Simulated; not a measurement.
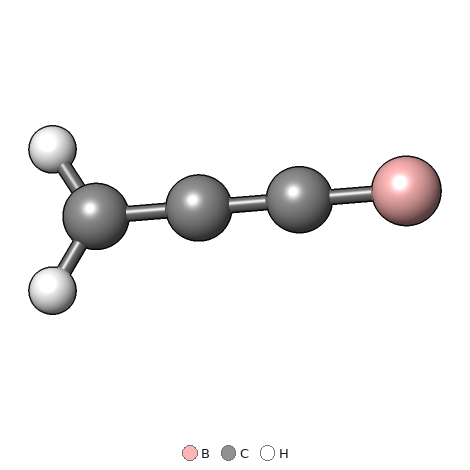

A ball-and-stick model of a molecule. Every bond is drawn as one stick, whatever its order.

The species is neutral and a spin doublet.

Question: Count the atoms of each element.

Answer: C₃H₂B, 6 atoms: 3 carbon, 2 hydrogen and 1 boron.

Question: How many bonds of each kind are drawn?

Answer: 2 C–C, 2 C–H, 1 C–B.

Question: What is its SMILES?

Answer: [B]=C=C=C

The parts below concern this one geometry. Atoms keep their numbers from picture to picture. The geometry was computed by an optimisation with PBE0-D4/def2-TZVP. No frequency run is at hand to confirm it as a minimum.

## Shape

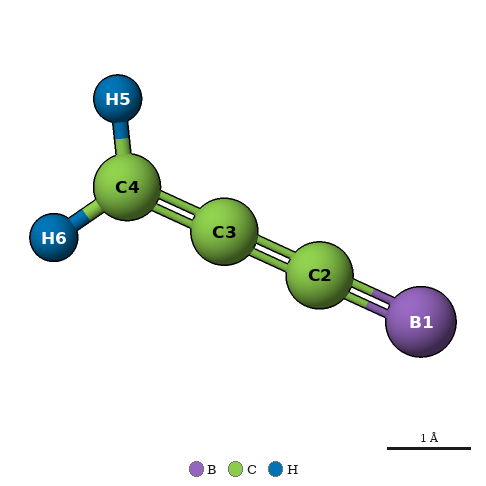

The atoms are numbered. No frequency run is at hand to confirm it as a minimum.

Question: Describe the coordination of atom 4.

Answer: C4 has 3 neighbours (C3 at 1.31, H5 at 1.08, H6 at 1.08 Å); the arrangement is trigonal planar.

Question: What is the geometry at C2?

Answer: C2 has 2 neighbours (B1 at 1.36, C3 at 1.28 Å); the arrangement is linear.

Question: Describe the coordination of atom 3.

Answer: C3 has 2 neighbours (C2 at 1.28, C4 at 1.31 Å); the arrangement is linear.

## Electronic properties

No frequency run is at hand to confirm it as a minimum. Properties computed with UKS PBE-D4/def2-TZVPP.

Question: What is the ⟨S²⟩ of the determinant?

Answer: 0.784.

## Charges

The questions are on Mulliken charges. No frequency run is at hand to confirm it as a minimum. Level of theory: UKS PBE0-D4/def2-TZVP.

Question: Which atom carries the highest charge (most positive or least negative)?

Answer: H5, H6 (0.17 e).

Question: And the lowest?

Answer: C4 (−0.36 e).

List the Mulliken charges.

```tsv
atom	value (e)
B1	−0.10
C2	−0.03
C3	0.16
C4	−0.36
H5	0.17
H6	0.17
```

## Dipole moment

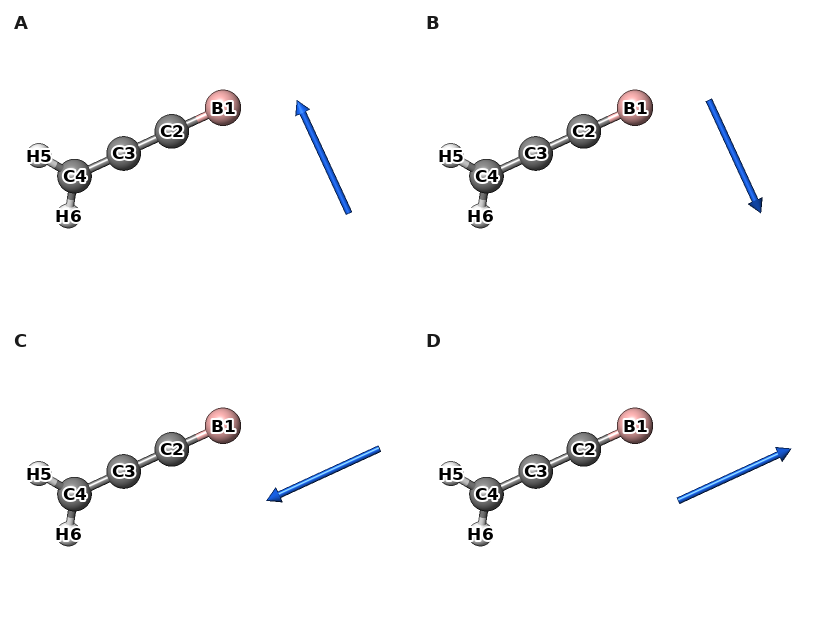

The same molecule four times, each with an arrow. No frequency run is at hand to confirm it as a minimum. Method: UKS PBE0-D4/def2-TZVP.

Question: Which arrow points along the dipole moment, from the negative to the positive end?

Answer: C. The dipole moment is 0.49 D; it points from the side of B1 to the side of H5, H6 (the outermost atoms at the two ends).

Mulliken values depend strongly on the basis set and can even reverse the polarity of a bond.

Wall times with 6 atoms in the input: PBE-D4/def2-TZVPP, 6 s; PBE0-D4/def2-TZVP relaxation, 19 s. They ran on 2 threads of Arm Neoverse V2. Launch command: `dft run in.yaml --threads 2 --pin off --events-out ev --progress --plain --max-ram 4352MiB`. The times give a sense of scale, and aren't a controlled comparison. The hosts were shared, and the program was a development build.
